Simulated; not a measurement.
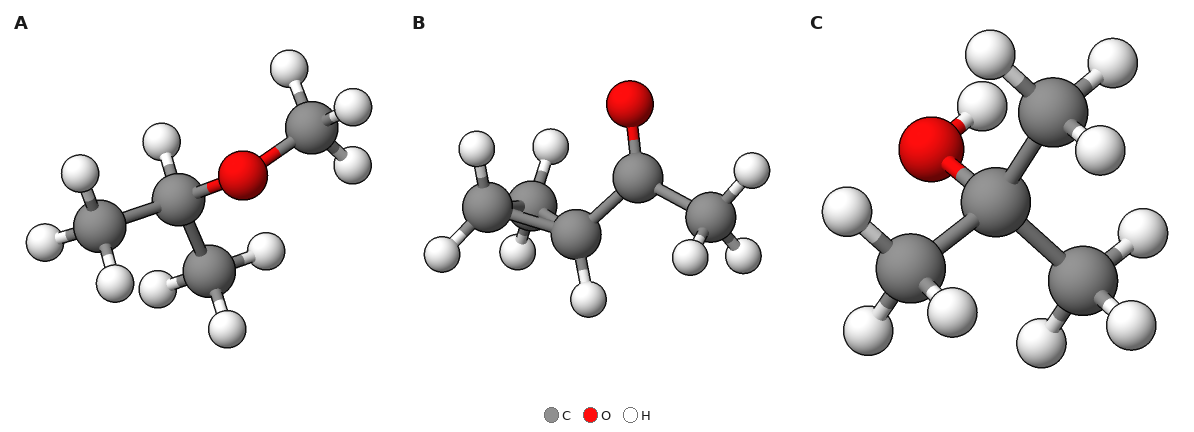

Source: calculation with the program.

Which panel belongs to which SMILES?
(1) COC(C)C
(2) CC(=O)C1CC1
(3) CC(C)(C)O

A is (1), B is (2), C is (3).

Timing: 3 timed runs behind this (inputs of 14 to 15 atoms) needed 1.9 to 26 s of wall time each, on 4 threads of various Arm Neoverse and Intel Xeon processors. The hosts were shared with other jobs. The program was a development build.
